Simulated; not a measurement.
## Electronic structure of AlBrH₆N₂O in real space

```xyz
11

Al   -0.2284    0.6093    0.0689
N    -0.1137    0.0611    2.0283
H    -0.8568   -0.6007    2.2918
H     0.8036   -0.3850    2.1796
O     1.3902    0.0354   -0.2602
H     1.7937    0.2231   -1.1221
N    -1.6720   -0.2275   -0.6199
H    -2.4877    0.2972   -0.9463
H    -1.5932   -1.0894   -1.1665
Br   -0.5605    2.9025    0.3660
H    -0.1796    0.8890    2.6381
```

Computed with an electronic-structure code, RKS PBE/def2-SVP.

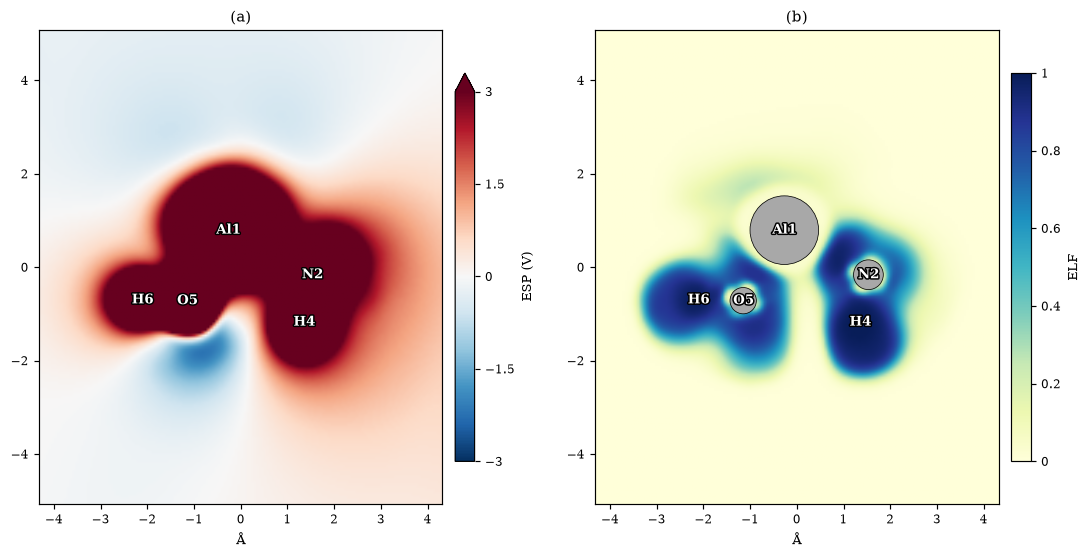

Figure 1. (a) electrostatic potential; (b) ELF on the plane of atoms Al1, N2 and H4. Grey discs cover the atomic cores in the ELF map.

### Describe what can be read from this map.

- The plane passes through Al, N, H and O nuclei.
- Al–O (1.75 Å): the ELF peaks at about 0.90 in the valence shell of O, 0.7 Å from its nucleus, and is about 0.40 at the midpoint.
- O–H (0.97 Å): the ELF climbs to about 1 towards the hydrogen, as it does in any bond to H; an ordinary covalent bond to hydrogen.
- Al–N (2.04 Å): the ELF peaks at about 0.95 in the valence shell of N, 0.7 Å from its nucleus, and is about 0.75 at the midpoint.
- N–H (1.03 Å): the ELF climbs to about 1 towards the hydrogen (a covalent bond by its length).
- The ELF also peaks beside O5, away from the bonds: lone-pair regions.
- In this plane, outside the dense part of the molecule, the potential is most negative (−2.2 V) near O5.

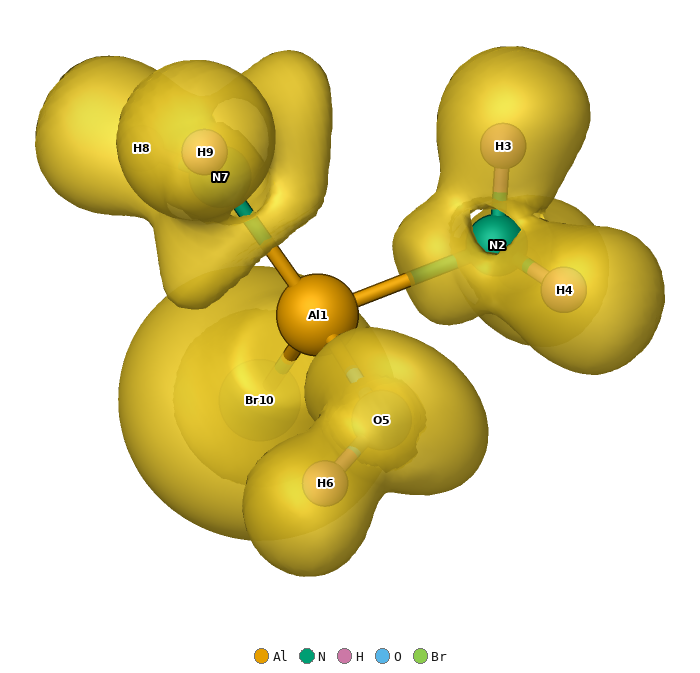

Figure 2. Isosurface of the electron localisation function at 0.75 (yellow), seen at a tilt. Only the valence region is drawn (cores and ρ < 0.01 e/Å³ removed).

### What do the ELF domains correspond to?

The surface consists of one region on Br in which the atom's valence shell and bonds are merged, two joined regions spread over several atoms (H, N), in which their bonds and any lone pairs are merged and one joined region spread over several atoms (H, O), in which their bonds and any lone pairs are merged. Profiles from the grid: Al–N (1.81 Å): the ELF peaks at about 0.90 in the valence shell of N, 0.7 Å from its nucleus, and is about 0.60 at the midpoint.

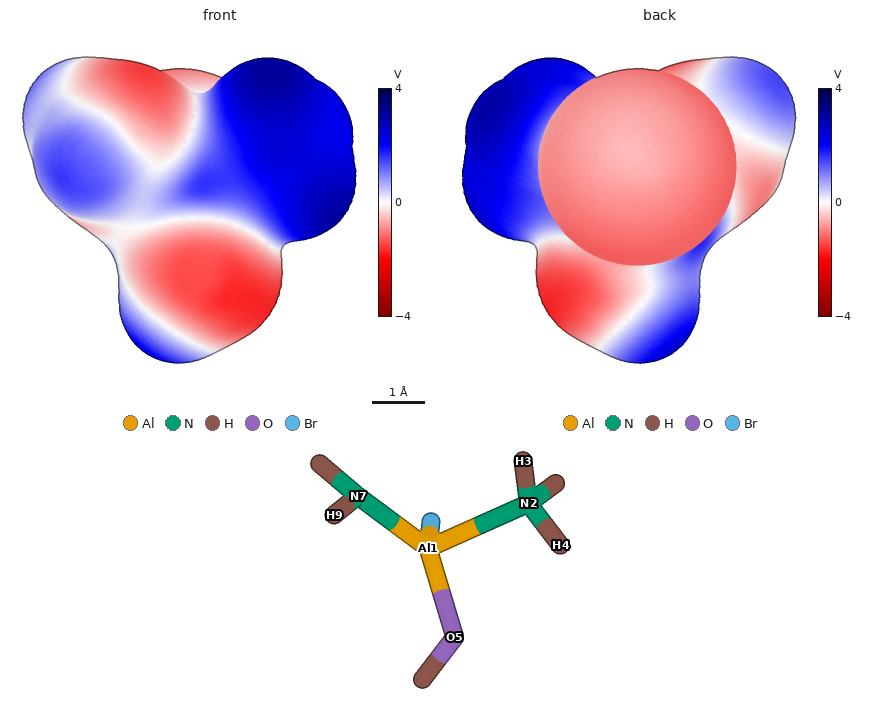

Figure 3. The electrostatic potential painted on the density surface at 0.004 e/bohr³, seen from the front and from behind; the colour scale runs from red (negative) to blue (positive). The bare structure is drawn below in the same view.

### Where is the surface potential most negative and most positive?

The most negative region (about −1.7 V) lies over O5, the most positive (about +3.0 V) over H3, H4 and H11. O5 is a likely acceptor of a hydrogen bond.

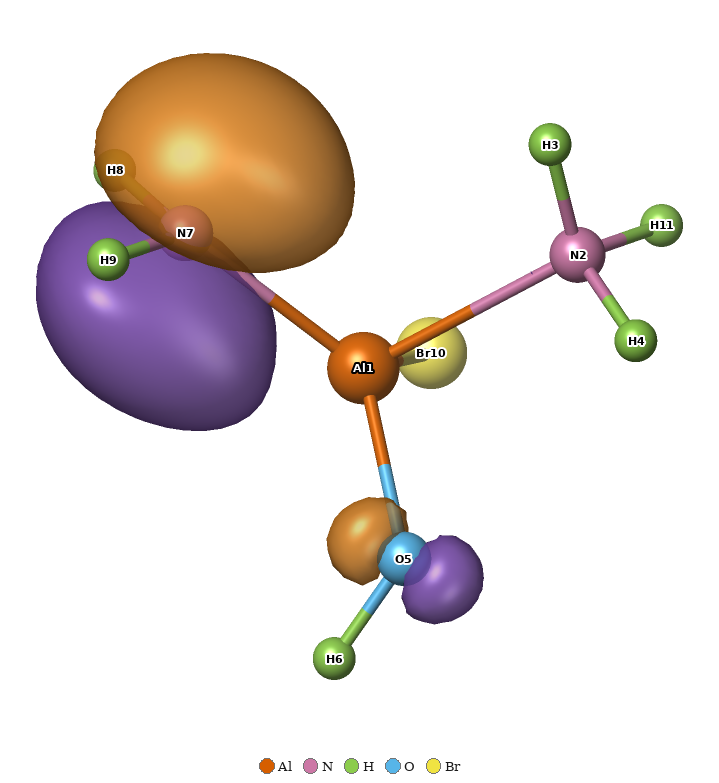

Figure 4. The HOMO at ±0.15 Å⁻³ᐟ² (orange and purple are the two phases), seen at a tilt.

### Describe this orbital and give its energy.

By Hirshfeld shares it lies mainly on N7 (about 70 %); largely a lone pair of N7. Its energy is −4.97 eV.

Time and hardware: a run of the PBE/def2-SVP relaxation behind this (11 atoms in its input) took 29 s on 4 threads of Arm Neoverse V1, with a peak memory of 0.18 GiB. Launch command: `dft run input.yaml --threads 4 --pin off --max-ram 5120MiB --backend cpu --events-out ev --progress --plain --runs-dir out`. The host was shared, so the time is rough. The program was a development build.
